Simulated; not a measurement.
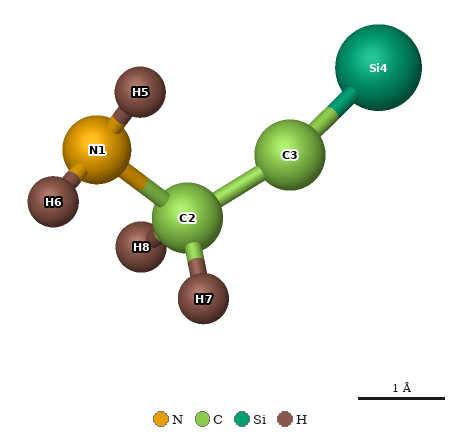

C$_{2}$H$_{4}$NSi (charge −1), before the relaxation. Style: ball-and-stick. Shown from a free direction.

The run was meant to prepare an end point of a later path (torsion) calculation, from a guessed geometry; whether the relaxed structure still is that end point isn't judged here.

All numbers below come from RKS PBE0/def2-SVP.

Input
```yaml
crystal:
  periodic: [false, false, false]
  atoms:
    - { symbol: "N", position_ang: [-0.75142, 0.8971, 0.2245] }
    - { symbol: C, position_ang: [0.23388, -0.24745, 0.48843] }
    - { symbol: C, position_ang: [0.30643, -1.21151, -0.57611] }
    - { symbol: Si, position_ang: [-0.10711, -2.57819, -1.46694] }
    - { symbol: H, position_ang: [-0.77935, 1.02034, -0.78792] }
    - { symbol: H, position_ang: [-0.39806, 1.76948, 0.62438] }
    - { symbol: H, position_ang: [1.23554, 0.23171, 0.71991] }
    - { symbol: H, position_ang: [-0.11891, -0.67201, 1.46381] }
total_charge: -1
basis:
  gaussian: { orbitals: def2-SVP }
hamiltonian:
  xc: pbe0
relax:
  f_tol: 0.015
  max_steps: 40
```

Command:
```bash
dft run input.yaml --threads 1 --pin off --max-ram 2048MiB --backend cpu --events-out ev --progress --plain --runs-dir out
```

What does the optimiser find from here?

Answer. Over 14 accepted moves (15 points after the start) the energy falls by 9.74 kcal/mol. The largest force component goes from 2.1 to 0.0059 eV/Å. The line search rejected the trial step at point 6 of the run, counted from 0. The atom that moves furthest after the best rigid fit is H6 (1.27 Å). By element the largest moves are H 1.27 Å, Si 0.53 Å, N 0.37 Å, C 0.15 Å. Some distances before and after: N1–C2 1.533 → 1.485 Å, C3–Si4 1.683 → 1.651 Å, C2–C3 1.438 → 1.469 Å, C2–H7 1.134 → 1.112 Å. Bond angles that change, for instance: C2–C3–Si4 157.5° → 177.0°, H5–N1–H6 107.1° → 101.0°, C2–N1–H6 110.3° → 104.3°. Among other motions, groups turn about N1–C2 by about 85°. Cost: 54 s on 1 thread of Intel(R) Xeon(R) Platinum 8259CL CPU @ 2.50GHz (Skylake/Cascade Lake), with other jobs on the host, peak memory 0.17 GiB.

The structure at the end:

```xyz
8

N    -0.4631    1.0979    0.3310
C     0.1980   -0.1988    0.6269
C     0.2012   -1.1762   -0.4702
Si    0.1606   -2.2162   -1.7514
H    -1.3904    0.8363   -0.0158
H    -0.0149    1.4198   -0.5316
H     1.2287    0.0473    0.9643
H    -0.2991   -0.6006    1.5369
```

The end point in the same view:

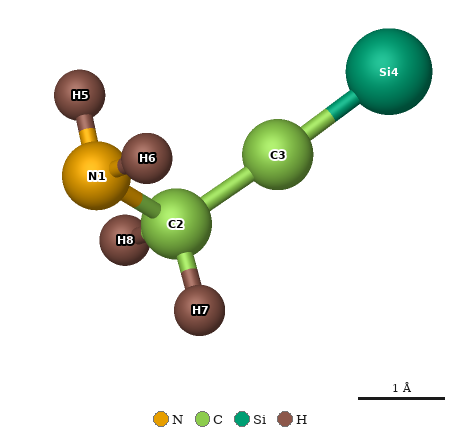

Limits of the set-up: the basis has no diffuse functions, which an anion needs.
